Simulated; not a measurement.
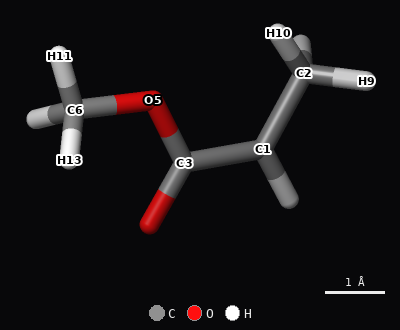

This is the input geometry for a relaxation of C4H7O2 (multiplicity 2). A stick model, seen at a tilt.



Method: UKS PBE0-D4/def2-TZVP.

Input file:
```yaml
crystal:
  periodic: [false, false, false]
  atoms:
    - {symbol: C, position_ang: [0.640396, 0.654027, 1.570295]}
    - {symbol: C, position_ang: [0.279222, -0.322052, 2.613747]}
    - {symbol: C, position_ang: [1.143212, 0.320608, 0.260919]}
    - {symbol: O, position_ang: [1.347487, 1.138482, -0.615025]}
    - {symbol: O, position_ang: [1.368668, -0.995919, 0.097121]}
    - {symbol: C, position_ang: [1.780878, -1.375043, -1.207038]}
    - {symbol: H, position_ang: [0.467007, 1.711608, 1.727310]}
    - {symbol: H, position_ang: [-0.810845, -0.460847, 2.641405]}
    - {symbol: H, position_ang: [0.570680, 0.034178, 3.606008]}
    - {symbol: H, position_ang: [0.731505, -1.295886, 2.430709]}
    - {symbol: H, position_ang: [1.950839, -2.449129, -1.166511]}
    - {symbol: H, position_ang: [1.000179, -1.142288, -1.933702]}
    - {symbol: H, position_ang: [2.696295, -0.854526, -1.492707]}
basis:
  gaussian: {orbitals: def2-TZVP}
magnetization: {spin_polarized: true, initial_magnetization: 1}
hamiltonian: {xc: pbe0, dispersion: d4}
relax: {f_tol: 0.005, max_steps: 200}
```

### Where does the relaxation end?

After 18 accepted moves (19 points after the start) the energy has fallen by 0.15 kcal/mol. Largest force component: 0.22 eV/Å at the start, 0.0035 eV/Å at the end. The line search rejected the trial step at point 10 of the run, counted from 0. The atom that moves furthest after the best rigid fit is H8 (0.32 Å). By element the largest moves are H 0.32 Å, C 0.09 Å, O 0.07 Å.

The structure at the end:

```xyz
13

C     0.5542    0.6408    1.5381
C     0.2757   -0.3221    2.6194
C     1.0801    0.3116    0.2356
O     1.3002    1.1294   -0.6334
O     1.3077   -1.0084    0.0715
C     1.8271   -1.3715   -1.1989
H     0.3632    1.6968    1.6871
H    -0.7823   -0.2872    2.9076
H     0.8407   -0.0644    3.5236
H     0.5247   -1.3413    2.3297
H     1.9592   -2.4512   -1.1705
H     1.1333   -1.0938   -1.9944
H     2.7818   -0.8756   -1.3830
```

The end point in the same view:

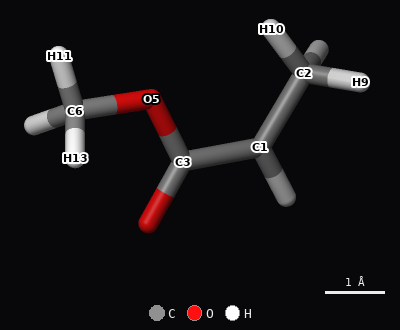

The PBE0-D4/def2-TZVP relaxation behind this (13 atoms in its input) needed 16 s of wall time on one NVIDIA H100 GPU, with 11 threads (processor not recorded). The program was a development build.
